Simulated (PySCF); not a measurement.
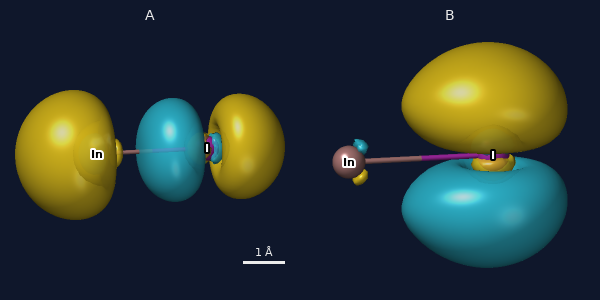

InI. Two frontier orbitals, each drawn at the value that holds 80 % of its norm (yellow and cyan are the two phases), in no order; of a degenerate pair one member is drawn.

Theory: PBE0/x2c-TZVPPall, spin-free X2C-1e, Gaussian nucleus, at a bond length of 2.778 Å in PySCF.

Q: Name the orbitals and rank them from lowest to highest energy.

A: Orbital B: π, occupied, −7.14 eV; mainly on I (95 %).
Orbital A: σ, occupied, −6.78 eV; shared between the atoms (In 50 %, I 50 %).
